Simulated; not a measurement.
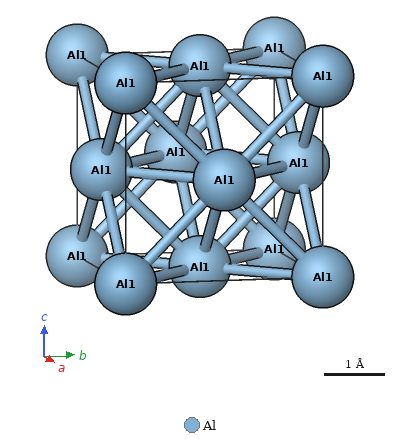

Figure 1. The structure (ball-and-stick view of the cell 4 times as large as that of the calculation, set on its symmetry axes, seen slightly off an axis; atoms are numbered from 1 in the order of the input). Near neighbours in the crystal (not all of them lie inside the picture): Al has 12 Al at 2.43 Å.

**Run report: Al, single-point calculation**

The run: single-point calculation of Al (Fm-3m, 1 atom in the cell). Method and program: DFT, PBE, PAW with the program's default frozen-core files, scalar-relativistic, no spin polarisation.

Its volume is 0.61 times that of the source entry. It belongs to a series of runs on one base structure; here: volume scaled by 0.613, to set the pressure. Figures and captions count atoms from 1; the log counts them from 0 in places.

Input
```yaml
crystal:
  lattice:
    - [0.0, 1.7159226025, 1.7159226025]
    - [1.7159226025, 0.0, 1.7159226025]
    - [1.7159226025, 1.7159226025, 0.0]
  atoms:
    - { symbol: Al, position: [0.0, 0.0, 0.0] }
kpoints:
  mp_grid: { grid: [19, 19, 19] }
scf:
  occupations: { method: fermi_dirac, width: 0.05 }
hamiltonian:
  xc: pbe
  pseudopotentials: { kind: paw }
output:
  forces: true
  stress: true
  eigenvalues: true
```

Run on 1 thread of Intel Xeon (Granite Rapids), 64 GiB of memory available, shared host.

Run as:
```bash
dft run input.yaml --threads 1 --pin off --max-ram 3584MiB --backend cpu --events-out ev --progress --plain --runs-dir out
```

Output
```
Engine: dft, x86_64-unknown-linux-gnu
Pseudopotentials: kind: paw
Pseudopotential: Al, paw, valence charge 3, recommended cutoff 420 eV (normal), Al.paw
Functional definition: PBE
  parameter kappa = 0.804
  parameter beta = 0.06672455060314922
  exchange = pbe_x(kappa = kappa, mu = beta*pi^2/3)
  correlation = pbe_c(beta = beta)
Crystal: 1 atoms, lattice volume = 10.105 Å³
Basis set: ecut = 420 eV, 181 PW (Γ), exchange–correlation on 36×36×36 points (8 copies of the dense FFT grid, shifted against one another)
Bands: 6, of which v1, the nominal top of the filled ones, is band 2 counted from 1 (1 counted from 0)
Symmetry: 48 space group operations
Space group: Fm-3m (ITA 225), of the structure as read, at distance tolerance 2.2e-5 Å
k-points: 220 of 6859
Non-local potential: Al, projectors of the file, l = 0: 2, l = 1: 2, l = 2: 1
PAW form: soft (Blöchl's): semilocal exchange-correlation on the pseudo side does not see the compensation charge
PAW one-centre angular grid: Al, 110 points (default); XC on 64 Gauss nodes
Initial density: superposition of atomic densities (neutral atoms: chi_scale 0, normalization atom), corrected by the library's trained network
Initial wavefunctions: pseudopotential atomic-orbital guess
Functional: x = pbe(κ = 0.804, μ = 0.2195149727645171), c = pbe(β = 0.06672455060314922)
SCF iter   1: F=—  HF=-536.072141 eV  |F-HF|=—  |Δ(HF+E_count)|=         —  Δρ=3.51e-3  dr2=9.18e-4  ethr=1.77e-3  ⟨swp⟩=5.3  Hψ=12034  notcnv=0
preconditioner: auto → none  [metal: Δε(μ)=0.040 eV  Ē_g=18.243 eV  σ=0.050 eV  W_gap=0.19  n_scr=0 (ndim 8)  ℏωp=20.2 eV  f_vac=0.000  D(μ)=0.35/eV (n_scr^D=0)]
SCF iter   2: F=—  HF=-536.071698 eV  |F-HF|=—  |Δ(HF+E_count)|=   4.43e-4  Δρ=1.70e-3  dr2=2.08e-4  ethr=3.06e-5  ⟨swp⟩=1.3  Hψ=3154  notcnv=0  defer=15
SCF iter   3: F=—  HF=-536.071570 eV  |F-HF|=—  |Δ(HF+E_count)|=   1.28e-4  Δρ=4.84e-5  dr2=9.79e-8  ethr=6.92e-6  ⟨swp⟩=1.0  Hψ=1238  notcnv=0  defer=15
SCF iter   4: F=—  HF=-536.071591 eV  |F-HF|=—  |Δ(HF+E_count)|=   2.06e-5  Δρ=2.64e-6  dr2=2.77e-10  ethr=3.26e-9  ⟨swp⟩=2.1  Hψ=1559  notcnv=0  defer=15
iter 5 did not close the SCF: its close was put off for the readings that it lacked (scf_convergence_deferred on its scf_iter line)
SCF iter   5: F=-536.071591 eV  HF=-536.071591 eV  |F-HF|=6.37e-12  |Δ(HF+E_count)|=  8.64e-11  Δρ=4.77e-7  dr2=7.26e-12  ethr=9.23e-12  ⟨swp⟩=1.8  Hψ=1449  notcnv=0  defer=15
SCF iter   6: F=-536.071591 eV  HF=-536.071591 eV  |F-HF|=5.68e-13  |Δ(HF+E_count)|=  6.82e-12  Δρ=2.25e-8  dr2=2.27e-14  ethr=1.00e-12  ⟨swp⟩=2.7  Hψ=5628  notcnv=0
SCF 1 converged in 6 iterations: F = -536.071591 eV  dr2 = 2.27e-14
  greatest PAW one-centre occupation: 0.513 electrons in one spin orbital (limit 2), on the Al atom at site 0 (counted from 0), in its partial waves of l = 0
SCF converged after 6 iterations
Free energy (F): -536.071591 eV
Harris-Foulkes:  -536.071591 eV  (|F-HF|=5.68e-13)
Internal energy: -536.068793 eV  (E = F + TS)
E sigma→0 (E₀):  -536.070192 eV
Entropy (-TS):   -0.002797 eV (-2.797 meV/atom)
Fermi energy:    13.930189 eV
--- Per-component energies (eV) ---
  E_band       = 24.489120
  E_kinetic    = 32.294857
  E_local      = 17.337559  (includes V_loc(G=0)·N_el)
  E_nonlocal   = 12.642530
  E_hartree    = 0.348052
  E_xc         = -43.403301
  E_vxc        = -33.651923  (∫ρ·V_xc dr)
  E_paw        = -468.719388  (= ΣΔE_a)
  E_vpaw       = -4.830004  (= ΣTr[D̂ρ^β])
  E_aug_tail   = -0.000003  (compensation charges beyond the density's cutoff)
  E_ewald      = -86.569099
  E_smearing   = -0.002797  (= −TS)
  E_closure    = 0.000000  (closes the sum)
  Σ components = -536.071591   (vs F -536.071591, Δ=0.00e0)
--- Forces (eV/Å), atoms counted from 1 ---
  atom   1  Al    -0.00000000    -0.00000000     0.00000000
  max |Σ_I F_I| component: 2.98e-32 eV/Å
--- Stress (GPa, compression-positive) ---
      109.427851       0.000000      -0.000000
        0.000000     109.427851       0.000000
        0.000000      -0.000000     109.427851
  P = ⅓ Tr σ = 109.4279 GPa (1094.279 kbar)
--- Band table (eV; the first three rows and the last of 220) ---
  k-point 0: bands = ["-0.7917", "29.6717", "29.6717", "29.6717", "34.7786", "35.8801"]
  k-point 1: bands = ["-0.6878", "28.3261", "29.5893", "29.5893", "35.1731", "36.0508"]
  k-point 2: bands = ["-0.3769", "25.8272", "29.3745", "29.3745", "34.8527", "36.3822"]
  k-point 219: bands = ["12.2626", "12.4593", "13.8286", "18.8177", "33.9461", "35.9134"]
```

Results in brief

| quantity | value |
| --- | --- |
| outcome | converged |
| space group (tolerance 0.01 Å) | Fm-3m (225) |
| electrons treated | 3 |
| free energy | −536.0716 eV |
| Fermi energy | 13.930 eV |
| pressure | 109.43 GPa |
| largest force (length of the vector) | under 0.001 eV/Å |
| wall time | 0.71 s |
| peak memory | 0.32 GiB |

Notes

The cell is under a pressure of 109 GPa at this level, so it is not at its equilibrium volume.
